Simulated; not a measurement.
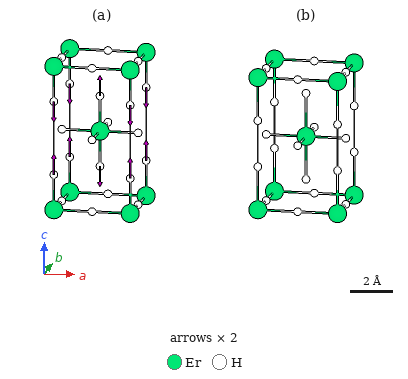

The structure of a crystal of ErH4 (a generated structure, set up in I4/mmm) (coarse preliminary run) before (left) and after (right) a relaxation, at one scale. The purple arrows give the displacements (the part carried along by the change of the cell is left out), 2 times their true length.

A ball-and-stick model of the conventional cell (2 times the calculation's cell), seen slightly off an axis. Lengths and directions refer to the drawn axes.

The calculation used DFT PBE, scalar-relativistic, plane waves, PAW; 4f electrons in the core of a trivalent norm-conserving potential.

The input:
```yaml
crystal:
  lattice:
    - [-1.90139813, 1.90139813, 3.59506139]
    - [1.90139813, -1.90139813, 3.59506139]
    - [1.90139813, 1.90139813, -3.59506139]
  atoms:
    - { symbol: Er, position: [0.0, 0.0, 0.0] }
    - { symbol: H, position: [0.245, 0.245, 0.0] }
    - { symbol: H, position: [0.755, 0.755, 0.0] }
    - { symbol: H, position: [0.5, 0.0, 0.5] }
    - { symbol: H, position: [0.0, 0.5, 0.5] }
basis:
  ecutwfc: 770
kpoints:
  mp_grid: { grid: [6, 6, 6] }
hamiltonian:
  xc: pbe
  pseudopotentials:
    kind: paw
    paw: { Er: "pseudopotentials/pbe/nc/lanthanide_3plus/Er.nc.paw" }
scf:
  occupations: { method: gaussian, width: 0.1 }
  lower_state_search: "off"
output:
  forces: true
  stress: true
  eigenvalues: true
relax:
  adjacent_minimum: "off"
  f_tol: 0.04
  max_steps: 70
  cell: { stress_tol: 0.4 }
```

Launched with:
```bash
dft run input.yaml --threads 1 --pin off --max-ram 2560MiB --backend cpu --events-out ev --progress --plain --runs-dir out
```

**What changed between the two?**

Over 6 accepted moves (7 points after the start) the energy falls by 276 meV per atom. Largest force component: 3 eV/Å at the start, 0.0014 eV/Å at the end. Pressure: 17.35 GPa at the start and 0.02 GPa at the end. At 1 point the geometry stayed and the basis and grid were re-selected for the new cell (energy shift of 0.1 meV per atom at most each time). The largest moves relative to the cell, 0.53 Å, are those of H2 and H3. H3 goes along −c. Er stays in place. Cell: a = b 3.803 → 3.969 Å (+4.4 %), c 7.190 → 6.628 Å (−7.8 %). Volume +0.4 %. Among the contacts that change: Er1–H2 1.762 → 2.157 Å, Er1–H4 1.901 → 1.985 Å. The space group stays I4/mmm (No. 139). The run took 21 s on 1 thread of Arm Neoverse V2, with other jobs on the host, peak memory 0.36 GiB.
